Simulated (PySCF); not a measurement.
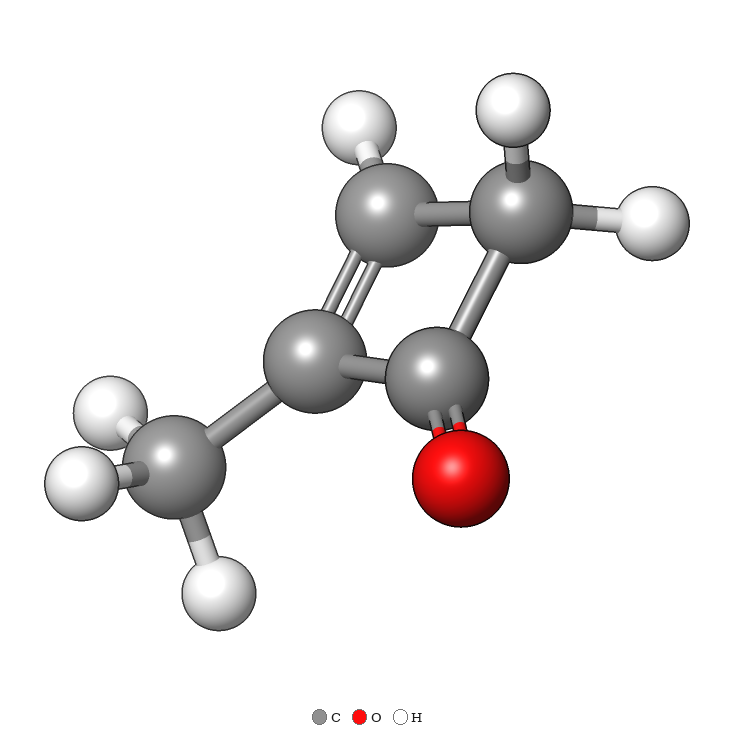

The geometry was computed by an optimisation with PBE0-D3(BJ)/def2-SVP. No frequency run is at hand to confirm it as a minimum.

Draw it as a skeletal formula.

SMILES: CC1=CCC1=O

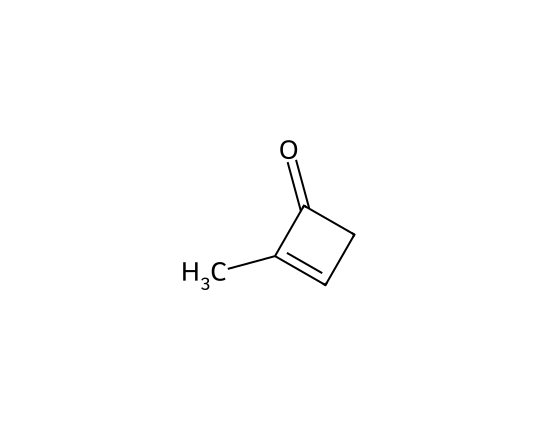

The PBE0-D3(BJ)/def2-SVP geometry optimisation behind this (12 atoms in its input) took 20 s of wall time on one thread (processor not recorded).
